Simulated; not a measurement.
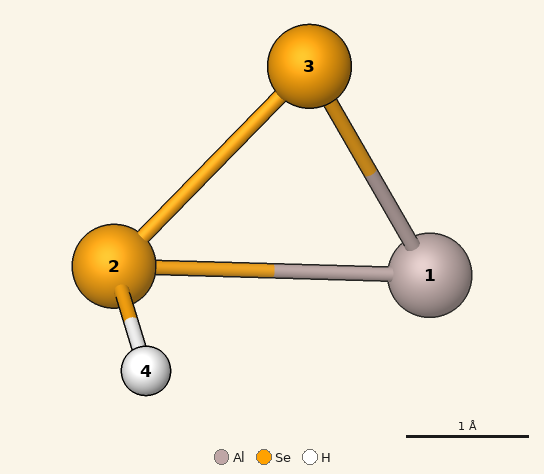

The geometry was computed by an optimisation with PBE0-D4/def2-TZVP. No frequency run is at hand to confirm it as a minimum.

Give these bond angles: Se2–Al1–Se3, Al1–Se2–Se3, Al1–Se2–H4, Se3–Se2–H4, Al1–Se3–Se2.

```
      angle  degrees
Se2–Al1–Se3     52.6
Al1–Se2–Se3     56.1
 Al1–Se2–H4     96.0
 Se3–Se2–H4     98.5
Al1–Se3–Se2     71.3
```

The PBE0-D4/def2-TZVP run behind this (4 atoms in its input) needed 23 s of wall time on 2 threads of Intel Xeon Platinum 8488C. The host was shared, and the program was a development build.
